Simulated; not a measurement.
```yaml
atoms:
  - { symbol: B, position_ang: [-1.7606, 0.3456, 0.1693] }
  - { symbol: Si, position_ang: [1.2611, -1.5992, 1.0596] }
  - { symbol: H, position_ang: [-2.2183, -0.3560, -0.6875] }
  - { symbol: H, position_ang: [-2.2323, 0.4049, 1.2676] }
  - { symbol: H, position_ang: [1.8915, -0.2646, 1.2302] }
  - { symbol: N, position_ang: [-0.6449, 1.1125, -0.1188] }
  - { symbol: C, position_ang: [0.0574, 1.1873, -1.3787] }
  - { symbol: H, position_ang: [0.9043, -1.7991, -0.3669] }
  - { symbol: H, position_ang: [2.2325, -2.6461, 1.4717] }
  - { symbol: H, position_ang: [0.0479, -1.6932, 1.9075] }
  - { symbol: H, position_ang: [-0.2575, 1.7050, 0.5996] }
  - { symbol: H, position_ang: [-0.4124, 0.5056, -2.0873] }
  - { symbol: H, position_ang: [0.0238, 2.1980, -1.7969] }
  - { symbol: H, position_ang: [1.1075, 0.8994, -1.2695] }
```

The product side of a reaction path; geometry: PBE0-D4/def2-TZVP.

Computed with an electronic-structure code, RKS PBE0-D4/def2-TZVPP.

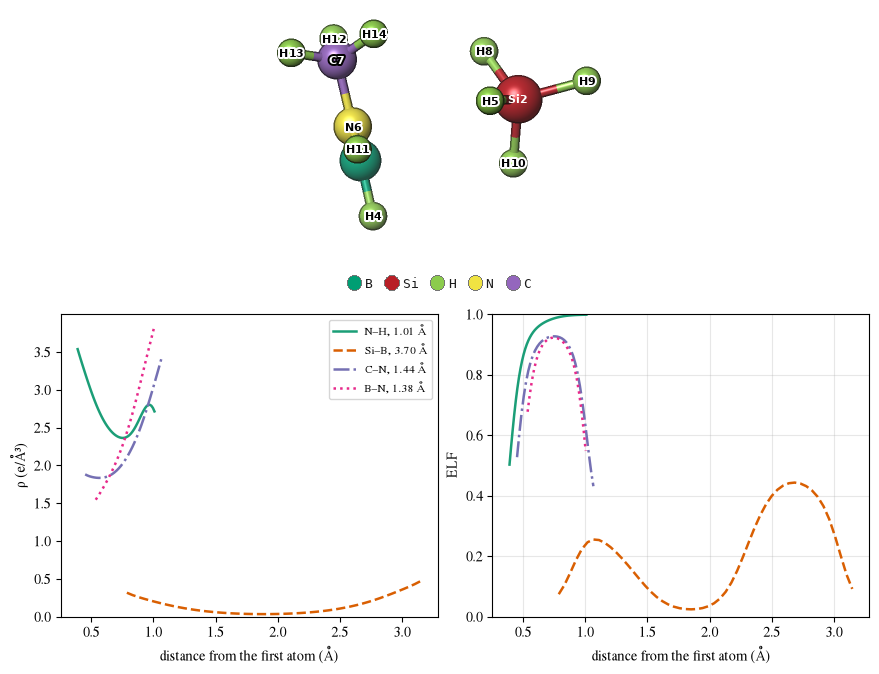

CH$_{6}$BN···SiH$_{4}$. Total electron density and ELF along straight lines between neighbouring atoms. The curves leave out the atomic cores. The structure is drawn too.

Q: Compare the contacts.

A: N–H (1.01 Å): ρ at the midpoint is about 3 e/Å³; the ELF climbs to about 1 towards the hydrogen, as it does in any bond to H; a covalent bond by its length.
Si2···B1 (3.70 Å): the density falls to about 0.03 e/Å³ on the way; the ELF dips to about 0 between them (a weak contact between the two molecules).
C–N (1.44 Å): the density is about 2 e/Å³ at the midpoint; the ELF peaks at about 0.95 between the atoms (a covalent bond).
B–N (1.38 Å): ρ is about 2 e/Å³ halfway; the ELF peaks at about 0.90 between the atoms, as expected for a short, strongly polar bond.

Time and hardware: the PBE0-D4/def2-TZVPP run behind this (14 atoms in its input) needed 2.9 s on 4 threads of Arm Neoverse V1. The command was `dft run in.yaml --threads 4 --pin off --events-out ev --progress --plain --max-ram 9574MiB`. The host was shared with other jobs. The program was a development build.
